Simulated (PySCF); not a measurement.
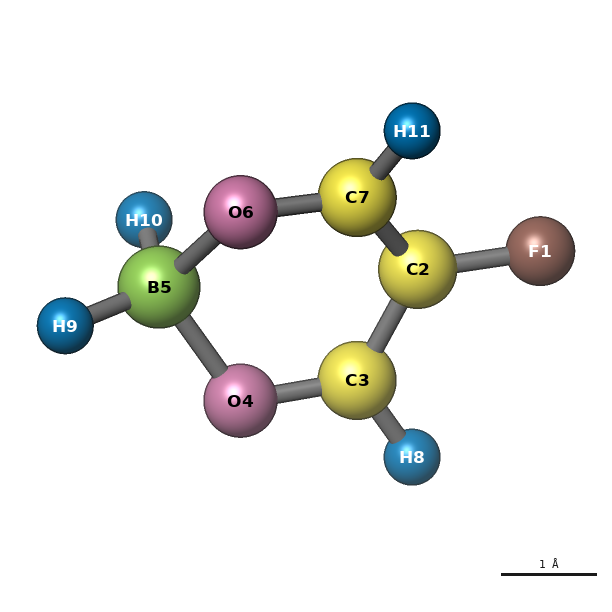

Atoms carry their numbers in the input. The computed structure is the end point of a PBE0-D3(BJ)/def2-SVP optimisation. No frequency run is at hand to confirm it as a minimum.

What are the angles F1–C2–C3, C3–C2–C7, O4–B5–O6, O4–B5–H9, O4–B5–H10, C3–O4–B5, C2–C3–O4, C2–C3–H8, O4–C3–H8?

```tsv
angle	degrees
F1–C2–C3	120.4
C3–C2–C7	116.9
O4–B5–O6	105.7
O4–B5–H9	109.1
O4–B5–H10	107.2
C3–O4–B5	117.5
C2–C3–O4	122.1
C2–C3–H8	120.0
O4–C3–H8	117.7
```

The PBE0-D3(BJ)/def2-SVP geometry optimisation behind this (11 atoms in its input) needed 84 s of wall time on one thread of Arm Neoverse V2, with a peak memory of 0.52 GiB. The host was shared, so the time is rough.
